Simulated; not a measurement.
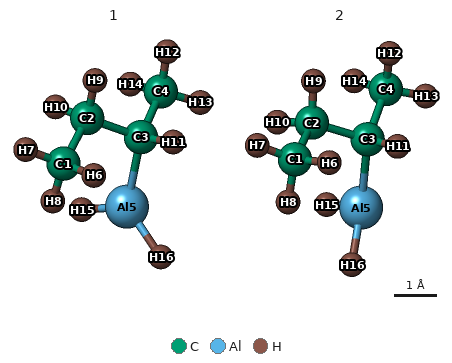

Two geometries of C4H11Al, drawn at one scale. One is the start of a relaxation, the other its converged end. A ball-and-stick model, seen from a free direction.

Method: RKS PBE-D4/STO-3G. (no spin polarisation; force threshold 0.015 eV/Å; at most 40 steps)

Question: Which of the two is the end point?

Answer: Structure 1 is the relaxed one. The run was meant to prepare an end point of a later path (torsion) calculation, from a guessed geometry; whether the relaxed structure still is that end point isn't judged here. After 16 accepted moves (18 points after the start) the energy has fallen by 92.2 kJ/mol. Largest force component: 5 eV/Å at the start, 0.006 eV/Å at the end. The line search rejected the trial steps at points 8, 11 of the run, counted from 0. The forces were under the threshold at step 12 (counted from 0), but the run went on from there. H16 moves most after the best rigid fit: 0.89 Å. Largest moves by element: H 0.89 Å, Al 0.31 Å, C 0.23 Å. Near-neighbour distances that change, for instance: Al5–H15 1.595 → 1.513 Å, C4–H14 1.044 → 1.108 Å, C3–Al5 1.992 → 1.939 Å, C4–H13 1.056 → 1.108 Å. Among the angles between lasting bonds that change: H13–C4–H14 118.5° → 107.8°, H15–Al5–H16 111.6° → 120.6°, C3–C4–H12 104.3° → 111.5°.

Limits of the set-up: STO-3G is a minimal basis, so the numbers are rough.

Run time: the PBE-D4/STO-3G relaxation behind this (16 atoms in its input) needed 61 s of wall time on one thread (processor not recorded). Command: `dft run input.yaml --threads 1 --pin off --max-ram 2048MiB --backend cpu --events-out ev --progress --plain --runs-dir out`. The program was a development build.
